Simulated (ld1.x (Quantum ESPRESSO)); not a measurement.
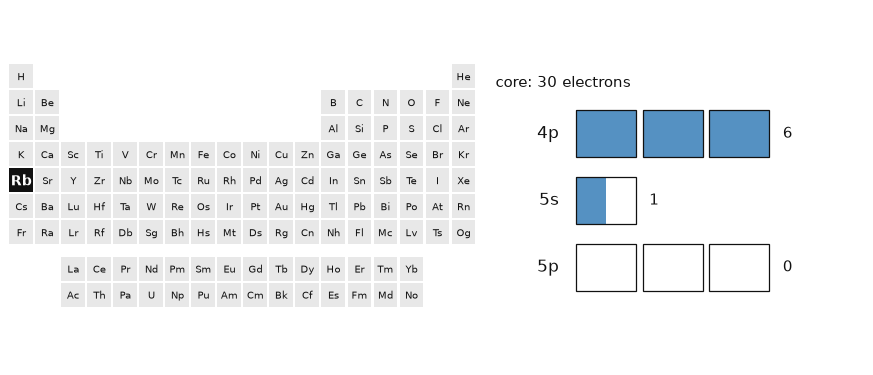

Figure 1. Left, the place of rubidium in the periodic table; right, the valence shells of the reference configuration: a box for each of the 2l + 1 orbitals, shaded by the share of the shell that is filled, with the electron count at the right.

Run report: Rb, pseudopotential generation

System: rubidium (Rb, Z = 37), core [Ar] 3d10 4s2, reference valence 4p6 5s1 5p0, valence charge 7.
Method: TM potential, PBE, scalar-relativistic, made with ld1.x (Quantum ESPRESSO) 7.5.

## Input
```
 &input
   title='Rb', zed=37., rel=1, dft='PBE', iswitch=3,
   config='[Kr] 4d-2 5s1 5p0',
   nld=3, rlderiv=4.55, eminld=-3.0, emaxld=5.0, deld=0.02
 /
 &inputp
   pseudotype=2, tm=.true., lloc=-1, rcloc=1.15,
   nlcc=.true., new_core_ps=.true., rcore=1.05,
   file_pseudopw='Rb.UPF', file_wfcaegen='ae.wfc', file_wfcncgen='nc.wfc', file_beta='beta', file_chi='chi'
 /
3
5S  1  0   1.00   0.00  4.20  4.20  0.0
4P  2  1   6.00   0.00  1.50  1.50  0.0
4D  3  2  -2.00   0.39  3.80  3.80  0.0
 &test
   configts(1)='4p6 5s1 5p0'
 /
```

## Input of the test run
```
 &input
   title='Rb', zed=37., rel=1, dft='PBE', iswitch=2,
   config='[Kr] 4d-2 5s1 5p0'
 /
 &test
   file_pseudo='Rb.UPF', nconf=5,
   configts(1)='4p6 5s1 5p0',
   configts(2)='4p6 5s0 5p0',
   configts(3)='4p6 5s0.5 5p0',
   configts(4)='4p6 5s0 5p1',
   configts(5)='4p5 5s1 5p0'
 /
```

Command:
```bash
ld1.x < Rb.in > Rb.out
```

## Log
```
     Program LD1 v.7.5
     --------------------------- All-electron run ----------------------------

     Rb
     scalar relativistic calculation

     atomic number is 37.00
     dft =PBE   lsd =0 sic =0 latt =0  beta=0.20 tr2=1.0E-14
     Exchange-correlation= PBE
                           (   1   4   3   4   0   0   0)
     mesh =1219 r(mesh) = 100.89517 a.u. xmin = -7.00 dx = 0.01250
     1 Ry =  13.60569312 eV, c = 137.03599908

     n l     nl                  e(Ry)          e(Ha)          e(eV)
     1 0     1S 1( 2.00)     -1104.9653      -552.4827    -15033.8190
     2 0     2S 1( 2.00)      -147.6027       -73.8014     -2008.2376
     2 1     2P 1( 6.00)      -130.8456       -65.4228     -1780.2446
     3 0     3S 1( 2.00)       -21.9027       -10.9513      -298.0010
     3 1     3P 1( 6.00)       -16.5281        -8.2640      -224.8757
     4 0     4S 1( 2.00)        -2.3441        -1.1720       -31.8931
     4 1     4P 1( 6.00)        -1.1733        -0.5867       -15.9639
     3 2     3D 1(10.00)        -7.6412        -3.8206      -103.9637
     5 0     5S 1( 1.00)        -0.1640        -0.0820        -2.2314
     5 1     5P 1( 0.00)        -0.0550        -0.0275        -0.7488

     final scf error:  3.4E-15 reached in  35 iterations

     Etot =   -5962.397269 Ry,   -2981.198635 Ha,  -81122.547526 eV

     Ekin =    6106.474080 Ry,    3053.237040 Ha,   83082.812402 eV
     Encl =  -14369.272565 Ry,   -7184.636283 Ha, -195503.912926 eV
     Eh   =    2501.730071 Ry,    1250.865036 Ha,   34037.771627 eV
     Exc  =    -201.328856 Ry,    -100.664428 Ha,   -2739.218628 eV

     normalization and overlap integrals

     s(1S/1S) =  1.000000  <r> =   0.0403  <r2> =    0.0022  r(max) =   0.0264
     s(2S/2S) =  1.000000  <r> =   0.1778  <r2> =    0.0373  r(max) =   0.1498
     s(2P/2P) =  1.000000  <r> =   0.1551  <r2> =    0.0294  r(max) =   0.1196
     s(3S/3S) =  1.000000  <r> =   0.5106  <r2> =    0.2994  r(max) =   0.4500
     s(3P/3P) =  1.000000  <r> =   0.5188  <r2> =    0.3145  r(max) =   0.4444
     s(4S/4S) =  1.000000  <r> =   1.4556  <r2> =    2.4173  r(max) =   1.2543
     s(4P/4P) =  1.000000  <r> =   1.7265  <r2> =    3.4651  r(max) =   1.4213
     s(3D/3D) =  1.000000  <r> =   0.5253  <r2> =    0.3382  r(max) =   0.3922
     s(5S/5S) =  1.000000  <r> =   5.2464  <r2> =   31.6785  r(max) =   4.3780
     s(5P/5P) =  1.000000  <r> =   7.6044  <r2> =   66.9191  r(max) =   6.2126

     ------------------------ End of All-electron run ------------------------

     --------------------- Generating NC pseudopotential ---------------------

      Generating local potential from pseudized AE potential:
      Matching radius rcloc =   1.1500

      Local pseudo, rcloc= 1.149 Estimated cut-off energy=    18.40 Ry

      Computing core charge for nlcc:

       r > 1.05 : true rho core
      Core charge pseudized with two Bessel functions
      Integrated core pseudo-charge :  10.12

      Wfc   5S  rcut= 4.217  Using Troullier-Martins method

      Wfc   4P  rcut= 1.513  Using Troullier-Martins method

      Wfc   4D  rcut= 3.816  Using Troullier-Martins method

     ------------------- End of pseudopotential generation -------------------

     --------------------------- All-electron run ----------------------------

     Rb
     scalar relativistic calculation

     atomic number is 37.00
     dft =PBE   lsd =0 sic =0 latt =0  beta=0.20 tr2=1.0E-14
     Exchange-correlation= PBE
                           (   1   4   3   4   0   0   0)
     mesh =1219 r(mesh) = 100.89517 a.u. xmin = -7.00 dx = 0.01250
     1 Ry =  13.60569312 eV, c = 137.03599908

     n l     nl                  e(Ry)          e(Ha)          e(eV)
     1 0     1S 1( 2.00)     -1104.9653      -552.4827    -15033.8190
     2 0     2S 1( 2.00)      -147.6027       -73.8014     -2008.2376
     2 1     2P 1( 6.00)      -130.8456       -65.4228     -1780.2446
     3 0     3S 1( 2.00)       -21.9027       -10.9513      -298.0010
     3 1     3P 1( 6.00)       -16.5281        -8.2640      -224.8757
     4 0     4S 1( 2.00)        -2.3441        -1.1720       -31.8931
     4 1     4P 1( 6.00)        -1.1733        -0.5867       -15.9639
     3 2     3D 1(10.00)        -7.6412        -3.8206      -103.9637
     5 0     5S 1( 1.00)        -0.1640        -0.0820        -2.2314
     5 1     5P 1( 0.00)        -0.0550        -0.0275        -0.7488

     final scf error:  3.4E-15 reached in  35 iterations

     Etot =   -5962.397269 Ry,   -2981.198635 Ha,  -81122.547526 eV

     Ekin =    6106.474080 Ry,    3053.237040 Ha,   83082.812402 eV
     Encl =  -14369.272565 Ry,   -7184.636283 Ha, -195503.912926 eV
     Eh   =    2501.730071 Ry,    1250.865036 Ha,   34037.771627 eV
     Exc  =    -201.328856 Ry,    -100.664428 Ha,   -2739.218628 eV

     normalization and overlap integrals

     s(1S/1S) =  1.000000  <r> =   0.0403  <r2> =    0.0022  r(max) =   0.0264
     s(2S/2S) =  1.000000  <r> =   0.1778  <r2> =    0.0373  r(max) =   0.1498
     s(2P/2P) =  1.000000  <r> =   0.1551  <r2> =    0.0294  r(max) =   0.1196
     s(3S/3S) =  1.000000  <r> =   0.5106  <r2> =    0.2994  r(max) =   0.4500
     s(3P/3P) =  1.000000  <r> =   0.5188  <r2> =    0.3145  r(max) =   0.4444
     s(4S/4S) =  1.000000  <r> =   1.4556  <r2> =    2.4173  r(max) =   1.2543
     s(4P/4P) =  1.000000  <r> =   1.7265  <r2> =    3.4651  r(max) =   1.4213
     s(3D/3D) =  1.000000  <r> =   0.5253  <r2> =    0.3382  r(max) =   0.3922
     s(5S/5S) =  1.000000  <r> =   5.2464  <r2> =   31.6785  r(max) =   4.3780
     s(5P/5P) =  1.000000  <r> =   7.6044  <r2> =   66.9191  r(max) =   6.2126

     ------------------------ End of All-electron run ------------------------

     Computing logarithmic derivative in   4.57383
     Computing logarithmic derivative in   4.57383
     Computing the partial wave expansion
     R is outside the sphere for l=    0 j= 0.00
     R is outside the sphere for l=    1 j= 0.00
     R is outside the sphere for l=    2 j= 0.00

     ---------------------- Testing the pseudopotential ----------------------

     Rb
     scalar relativistic calculation

     atomic number is 37.00   valence charge is  7.00
     dft =PBE   lsd =0 sic =0 latt =0  beta=0.20 tr2=1.0E-14
     mesh =1219 r(mesh) = 100.89517 xmin = -7.00 dx = 0.01250

     n l     nl             e AE (Ry)        e PS (Ry)    De AE-PS (Ry)
     2 1     4P   1( 6.00)       -1.17332       -1.17333        0.00001
     1 0     5S   1( 1.00)       -0.16400       -0.16400        0.00000
     3 1     5P   1( 0.00)       -0.05503       -0.05523        0.00020

     eps = 6.7E-15  iter =  4

     Etot =   -5962.397269 Ry,   -2981.198635 Ha,  -81122.547526 eV
     Etotps =   -47.543146 Ry,     -23.771573 Ha,    -646.857450 eV

     Ekin =      11.655439 Ry,       5.827720 Ha,     158.580328 eV
     Encl =     -60.559105 Ry,     -30.279552 Ha,    -823.948592 eV
     Ehrt =      21.550882 Ry,      10.775441 Ha,     293.214688 eV
     Ecxc =     -26.327607 Ry,     -13.163804 Ha,    -358.205348 eV
     (Ecc =     -19.732523 Ry,      -9.866262 Ha,    -268.474653 eV)
     Epseu=       6.137245 Ry,       3.068623 Ha,      83.501475 eV

     ---------------------- End of pseudopotential test ----------------------
```

## Output of the test run (extracts)
```
     ---------------------- Testing the pseudopotential ----------------------

     Rb
     scalar relativistic calculation

     atomic number is 37.00   valence charge is  7.00
     dft =PBE   lsd =0 sic =0 latt =0  beta=0.20 tr2=1.0E-14
     mesh =1219 r(mesh) = 100.89517 xmin = -7.00 dx = 0.01250

     n l     nl             e AE (Ry)        e PS (Ry)    De AE-PS (Ry)
     2 1     4P   1( 6.00)       -1.17332       -1.17333        0.00001
     1 0     5S   1( 1.00)       -0.16400       -0.16400       -0.00000
     3 1     5P   1( 0.00)       -0.05503       -0.05523        0.00020

     eps = 9.4E-15  iter =  4

     Etot =   -5962.397269 Ry,   -2981.198635 Ha,  -81122.547526 eV
     Etotps =   -47.543145 Ry,     -23.771573 Ha,    -646.857445 eV

     Ekin =      11.655440 Ry,       5.827720 Ha,     158.580337 eV
     Encl =     -60.559106 Ry,     -30.279553 Ha,    -823.948607 eV
     Ehrt =      21.550883 Ry,      10.775441 Ha,     293.214696 eV
     Ecxc =     -26.327608 Ry,     -13.163804 Ha,    -358.205350 eV
     (Ecc =     -19.732523 Ry,      -9.866262 Ha,    -268.474653 eV)
     Epseu=       6.137245 Ry,       3.068623 Ha,      83.501479 eV

     ---------------------- End of pseudopotential test ----------------------

     ---------------------- Testing the pseudopotential ----------------------

     Rb
     scalar relativistic calculation

     atomic number is 37.00   valence charge is  7.00
     dft =PBE   lsd =0 sic =0 latt =0  beta=0.20 tr2=1.0E-14
     mesh =1219 r(mesh) = 100.89517 xmin = -7.00 dx = 0.01250

     n l     nl             e AE (Ry)        e PS (Ry)    De AE-PS (Ry)
     2 1     4P   1( 6.00)       -1.59127       -1.58798       -0.00329
     1 0     5S   1( 0.00)       -0.44447       -0.55727        0.11280  !
     3 1     5P   1( 0.00)       -0.26435       -0.26521        0.00086

     eps = 8.3E-15  iter =  5

     Etot =   -5962.091956 Ry,   -2981.045978 Ha,  -81118.393519 eV
     Etotps =   -47.237776 Ry,     -23.618888 Ha,    -642.702678 eV
     dEtot_ae =       0.305314 Ry
     dEtot_ps =       0.305370 Ry,   Delta E=      -0.000056 Ry

     Ekin =      11.663784 Ry,       5.831892 Ha,     158.693861 eV
     Encl =     -57.681062 Ry,     -28.840531 Ha,    -784.790830 eV
     Ehrt =      18.866586 Ry,       9.433293 Ha,     256.692976 eV
     Ecxc =     -26.129890 Ry,     -13.064945 Ha,    -355.515261 eV
     (Ecc =     -19.732523 Ry,      -9.866262 Ha,    -268.474653 eV)
     Epseu=       6.042807 Ry,       3.021403 Ha,      82.216575 eV

     ---------------------- End of pseudopotential test ----------------------

     ---------------------- Testing the pseudopotential ----------------------

     Rb
     scalar relativistic calculation

     atomic number is 37.00   valence charge is  7.00
     dft =PBE   lsd =0 sic =0 latt =0  beta=0.20 tr2=1.0E-14
     mesh =1219 r(mesh) = 100.89517 xmin = -7.00 dx = 0.01250

     n l     nl             e AE (Ry)        e PS (Ry)    De AE-PS (Ry)
     2 1     4P   1( 6.00)       -1.36772       -1.58798        0.22027  !
     1 0     5S   1( 0.50)       -0.30291       -0.33106        0.02815  !
     3 1     5P   1( 0.00)       -0.16522       -0.04957       -0.11566  !

     eps = 5.9E-16  iter = 36

     Etot =   -5962.281266 Ry,   -2981.140633 Ha,  -81120.969215 eV
     Etotps =   -47.403307 Ry,     -23.701653 Ha,    -644.954842 eV
     dEtot_ae =       0.116004 Ry
     dEtot_ps =       0.139839 Ry,   Delta E=      -0.023835 Ry

     Ekin =      11.498253 Ry,       5.749126 Ha,     156.441697 eV
     Encl =     -57.681062 Ry,     -28.840531 Ha,    -784.790830 eV
     Ehrt =      18.866586 Ry,       9.433293 Ha,     256.692975 eV
     Ecxc =     -26.129890 Ry,     -13.064945 Ha,    -355.515261 eV
     (Ecc =     -19.732523 Ry,      -9.866262 Ha,    -268.474653 eV)
     Epseu=       6.042807 Ry,       3.021403 Ha,      82.216577 eV

     ---------------------- End of pseudopotential test ----------------------

     ---------------------- Testing the pseudopotential ----------------------

     Rb
     scalar relativistic calculation

     atomic number is 37.00   valence charge is  7.00
     dft =PBE   lsd =0 sic =0 latt =0  beta=0.20 tr2=1.0E-14
     mesh =1219 r(mesh) = 100.89517 xmin = -7.00 dx = 0.01250

     n l     nl             e AE (Ry)        e PS (Ry)    De AE-PS (Ry)
     2 1     4P   1( 6.00)       -1.27704       -1.27292       -0.00412
     1 0     5S   1( 0.00)       -0.21400       -0.21400        0.00000
     3 1     5P   1( 1.00)       -0.09887       -0.09890        0.00003

     eps = 5.4E-15  iter = 11

     Etot =   -5962.285541 Ry,   -2981.142770 Ha,  -81121.027377 eV
     Etotps =   -47.431577 Ry,     -23.715789 Ha,    -645.339483 eV
     dEtot_ae =       0.111729 Ry
     dEtot_ps =       0.111568 Ry,   Delta E=       0.000161 Ry

     Ekin =      11.817756 Ry,       5.908878 Ha,     160.788766 eV
     Encl =     -59.922040 Ry,     -29.961020 Ha,    -815.280894 eV
     Ehrt =      20.890905 Ry,      10.445453 Ha,     284.235247 eV
     Ecxc =     -26.275777 Ry,     -13.137889 Ha,    -357.500161 eV
     (Ecc =     -19.732523 Ry,      -9.866262 Ha,    -268.474653 eV)
     Epseu=       6.057579 Ry,       3.028789 Ha,      82.417558 eV

     ---------------------- End of pseudopotential test ----------------------

     ---------------------- Testing the pseudopotential ----------------------

     Rb
     scalar relativistic calculation

     atomic number is 37.00   valence charge is  7.00
     dft =PBE   lsd =0 sic =0 latt =0  beta=0.20 tr2=1.0E-14
     mesh =1219 r(mesh) = 100.89517 xmin = -7.00 dx = 0.01250

     n l     nl             e AE (Ry)        e PS (Ry)    De AE-PS (Ry)
     2 1     4P   1( 5.00)       -1.95590       -2.48895        0.53305  !
     1 0     5S   1( 1.00)       -0.59325       -0.59325        0.00000
     3 1     5P   1( 0.00)       -0.38903       -0.11671       -0.27232  !

     eps = 7.3E-15  iter = 12

     Etot =   -5960.843514 Ry,   -2980.421757 Ha,  -81101.407602 eV
     Etotps =   -45.799155 Ry,     -22.899577 Ha,    -623.129246 eV
     dEtot_ae =       1.553756 Ry
     dEtot_ps =       1.743990 Ry,   Delta E=      -0.190235 Ry

     Ekin =      10.006473 Ry,       5.003237 Ha,     136.145006 eV
     Encl =     -50.019809 Ry,     -25.009904 Ha,    -680.554165 eV
     Ehrt =      13.716739 Ry,       6.858369 Ha,     186.625740 eV
     Ecxc =     -25.216459 Ry,     -12.608229 Ha,    -343.087396 eV
     (Ecc =     -19.732523 Ry,      -9.866262 Ha,    -268.474653 eV)
     Epseu=       5.713900 Ry,       2.856950 Ha,      77.741569 eV

     ---------------------- End of pseudopotential test ----------------------
```

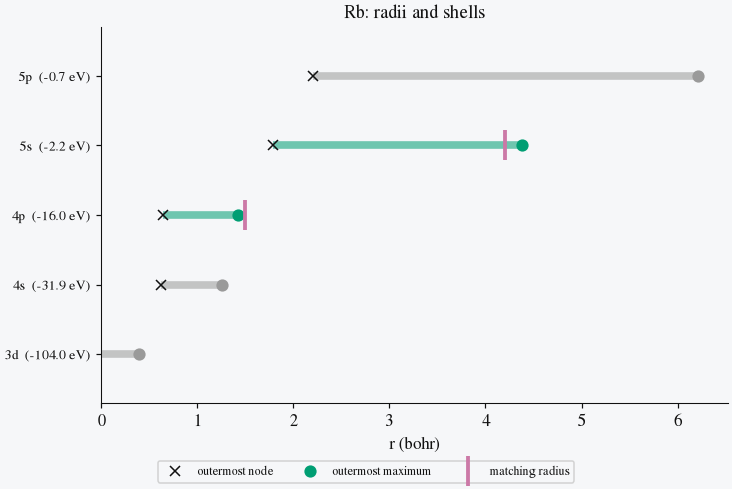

Figure 2. Outer shells of the all-electron reference atom: each bar runs from the outermost node (or the nucleus) to the outermost maximum of u(r); the tick is the radius chosen for the pseudo-wave. Shells without a tick have no pseudo-wave of their own. Levels, nodes and maxima are from ld1.x, scalar-relativistic.

- Radii against the shells: 4p: 1.50 bohr, outside the maximum; 5s: 4.20 bohr, between node and maximum.

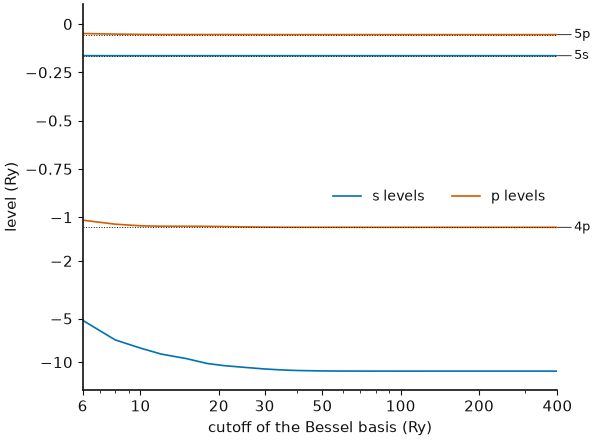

Figure 3. The pseudo-atom Hamiltonian at the reference potential is diagonalised in spherical Bessel functions (20 bohr box) up to the cutoff. Curves: the lowest levels of each channel that holds a bound state. Dotted lines: the all-electron valence levels.

- Ghost states: ghost state below the valence levels: s at -156.9 eV. A ghost is a state of the pseudo-atom that lies below a valence level of its channel, or is bound in a channel without one, and matches no all-electron valence level; bound levels above the valence ones can be real empty states. In Ry: s -11.53.
- Onset of the ghost: the lowest s curve lies clearly below the lowest valence level of its channel already at the lowest cutoff, 6 Ry, and ends at -11.53 Ry.
- All-electron valence levels: 5s: -0.16 Ry; 4p: -1.17 Ry; 5p: -0.06 Ry.

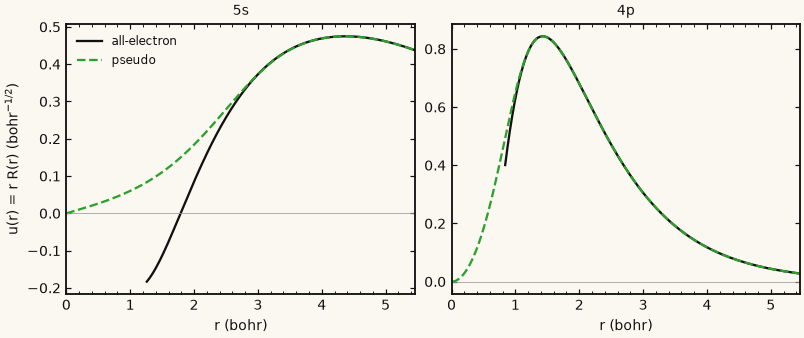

Figure 4. Pseudo-waves (dashed) against the all-electron radial functions (solid). The innermost oscillations of some all-electron curves aren't drawn. Reference configuration 4p6 5s1 5p0.

- Matching radii: 5s at 4.20 bohr; 4p at 1.50 bohr. The curves merge smoothly, so the plot gives these only roughly.
- Nodes of the pseudo-waves: 5s has no node; 4p has no node. The potential isn't sound: its ghost test gives ghost state below the valence levels: s at -156.9 eV.

## Results in brief

- outcome: generated, with a ghost state
- cutoffs needed: 35 Ry and 80 Ry (the cutoffs, on a coarse ladder, from which the occupation-weighted sum of valence levels, in a spherical-Bessel basis at the reference potential, stays within 10 and 1 mRy of its value at 400 Ry); ghost states and empty shells don't enter this sum
- ghost test: ghost state below the valence levels: s at -156.9 eV (spherical-Bessel basis up to 400 Ry, 20 bohr box)
- configuration tests: 2 of 4 tests not solved
- largest excitation error among the tests solved: +2.2 meV (all-electron minus pseudo) for 4p6 5s0 5p1
- range over which the phases arctan(r u′/u) at the test radius agree within 0.05 rad (a looser test near the poles than one of phase shifts): s: between about -2.3 and -0.0 Ry; p: up to about 1.9 Ry; d: between about 0.1 and 0.7 Ry
- hardware: 1 CPU thread, shared host
- wall time: 1.4 s

## Remarks

The potential has a bound ghost state, so it can't be used as it stands.
